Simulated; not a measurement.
# NiSe2: one candidate structure

Aim: relax NiSe2 from this start, tetragonal zirconia type (P4_2/nmc, No. 137), and see where it ends.

Computed with an electronic-structure code (DFT PBE, scalar-relativistic, plane waves, PAW, unless a step's input says otherwise).

**1. The system as given**

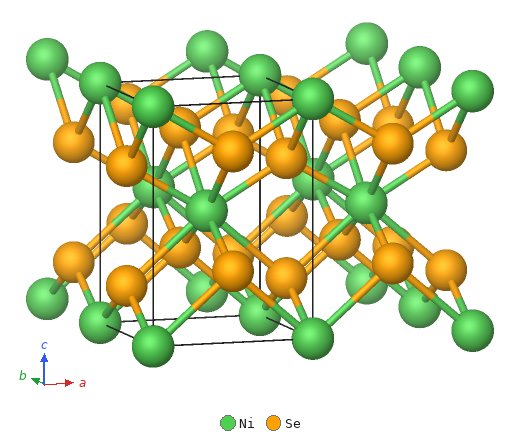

Start, viewed slightly off an axis; nickel green, selenium orange. 2×2×1 cells are drawn. Atoms on the faces are drawn again on the opposite ones.

Coordinates:

```cif
data_structure
_symmetry_space_group_name_H-M 'P4_2/nmc:1'
_symmetry_Int_Tables_number 137
_cell_length_a 4.2842
_cell_length_b 4.2842
_cell_length_c 6.1675
_cell_angle_alpha 90.000
_cell_angle_beta 90.000
_cell_angle_gamma 90.000
_cell_volume 113.20
loop_
_atom_site_label
_atom_site_type_symbol
_atom_site_symmetry_multiplicity
_atom_site_Wyckoff_symbol
_atom_site_fract_x
_atom_site_fract_y
_atom_site_fract_z
_atom_site_occupancy
Ni1 Ni 2 a 0.00000 0.00000 0.00000 1
Se1 Se 4 d 0.00000 0.50000 0.20300 1
```

**2. Quick check of gap, pressure and forces**

Contents of input.yaml:

```yaml
crystal:
  lattice:
    - [4.284160731, 0.0, 0.0]
    - [0.0, 4.284160731, 0.0]
    - [0.0, 0.0, 6.1675426446]
  atoms:
    - { symbol: Ni, position: [0.0, 0.0, 0.0], spin: 2.0 }
    - { symbol: Ni, position: [0.5, 0.5, 0.5], spin: 2.0 }
    - { symbol: Se, position: [0.0, 0.5, 0.203] }
    - { symbol: Se, position: [0.0, 0.5, 0.703] }
    - { symbol: Se, position: [0.5, 0.0, 0.297] }
    - { symbol: Se, position: [0.5, 0.0, 0.797] }
basis:
  ecutwfc: 420
kpoints:
  mp_grid: { grid: [4, 4, 4] }
hamiltonian:
  xc: pbe
scf:
  occupations: { method: gaussian, width: 0.1 }
  lower_state_search: "off"
output:
  forces: true
  stress: true
  eigenvalues: true
  populations: true
magnetization:
  spin_polarized: true
```

The run is started by

```console
$ dft run input.yaml --threads 1 --pin off --max-ram 2560MiB --backend cpu --events-out ev --progress --plain --runs-dir out
```

Output (excerpt; [...] marks lines left out):

```text
Warning: RAYON_NUM_THREADS=1 ignored (pool sized by the plan → 1); use --threads N
[...]
Pseudopotentials: kind: paw
Pseudopotential: Ni, paw, valence charge 18, recommended cutoff 420 eV (normal), Ni.paw
Pseudopotential: Se, paw, valence charge 16, recommended cutoff 420 eV (normal), Se.paw
Functional definition: PBE
[...]
Crystal: 6 atoms, lattice volume = 113.199 Å³
Basis set: ecut = 420 eV, 2197 PW (Γ), exchange–correlation on 60×60×90 points (8 copies of the dense FFT grid, shifted against one another)
Bands: 63, of which v1, the nominal top of the filled ones, is band 50 counted from 1 (49 counted from 0)
Symmetry: 16 space group operations
Space group: P42/nmc (ITA 137), of the structure as read, at distance tolerance 4.8e-5 Å
Magnetic group: BNS 137.507 (UNI 1167), of the structure as read, at distance tolerance 4.8e-5 Å
k-points: 18 of 64
[...]
WARN: the starting moments were not kept: the SCF closed with an absolute magnetisation of 1.4e-4 μB, where they sum to 4 μB in size (2 sites). That is at most 0.1 of that sum. Measured as dr2_m measures the in/out step, that magnetisation stands 1.3e-8 eV from none, at or under the [...]
--- Forces (eV/Å), atoms counted from 1 ---
  atom   1  Ni     0.00000000     0.00000000     0.00000000
  atom   2  Ni     0.00000000     0.00000000     0.00000000
  atom   3  Se     0.00000000     0.00000000     0.32591342
  atom   4  Se     0.00000000     0.00000000     0.32591342
  atom   5  Se     0.00000000     0.00000000    -0.32591342
  atom   6  Se     0.00000000     0.00000000    -0.32591342
[...]
--- Stress (GPa, compression-positive) ---
       -1.848378       0.000000       0.000000
        0.000000      -1.848378       0.000000
        0.000000       0.000000      -1.672293
  P = ⅓ Tr σ = -1.7897 GPa (-17.897 kbar)
--- Band table (eV; the first three rows and the last of 36) ---
[...]
--- Löwdin populations: 6 sites ---
  site symbol       q [e]    m [muB]
     0     Ni     17.4109    -0.0000
     1     Ni     17.4109    -0.0000
     2     Se     16.1666    -0.0000
     3     Se     16.1666    -0.0000
     4     Se     16.1666    -0.0000
     5     Se     16.1666    -0.0000
  spilling = 0.005120 (of n_electrons = 100.000000)
```

Wall time 45 s (1 thread of AMD EPYC 7R43 (Zen 3), shared host); peak memory 0.56 GiB.

Per atom:

| atom | Löwdin electrons |
| --- | --- |
| Ni1 | 17.41 |
| Ni2 | 17.41 |
| Se3 | 16.17 |
| Se4 | 16.17 |
| Se5 | 16.17 |
| Se6 | 16.17 |

The Löwdin counts miss 0.51 of the 100 electrons, which the atomic orbitals do not span, so they are no charges.

Read-out: pressure -1.8 GPa, largest force 0.33 eV/Å, gap on this mesh none (metal). The gap decides the next run's mesh: 10×10×6 points.

(Part 1 of 3 ends here.)
